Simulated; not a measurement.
# Counting the atoms in a cell of BaO

BaO in the cubic space group F4̄3m, a = 5.861 Å. The picture shows the structure after relaxing cell and atoms with PBEsol.

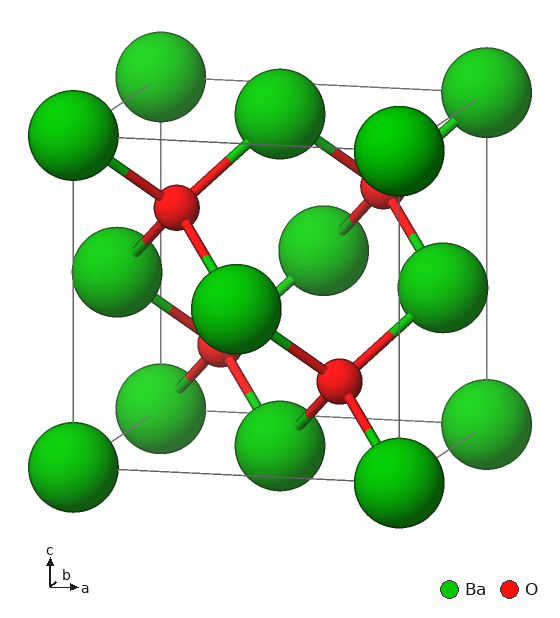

The picture shows more atoms than one cell owns: a corner is shared by eight cells, an edge by four and a face by two. That gives:

```
element        place  drawn  share of each  atoms
     Ba  at a corner      8            1/8      1
     Ba    on a face      6            1/2      3
      O       inside      4              1      4
```

So the cell holds 4 Ba and 4 O, which is four formula units of BaO.

Its volume is 201.38 Å³ and the atoms in it weigh 613.30 u, so the density is 613.30 × 1.6605 / 201.38 = 5.06 g/cm³.

The structure was constructed for the calculation and doesn't come from an experiment.

Run time: 3.3 s on 4 threads of AMD EPYC 9R14 (Zen 4), shared host (cell relaxation, PBEsol, BaO, 2 atoms, k-mesh 8×8×8, cutoff 420 eV).
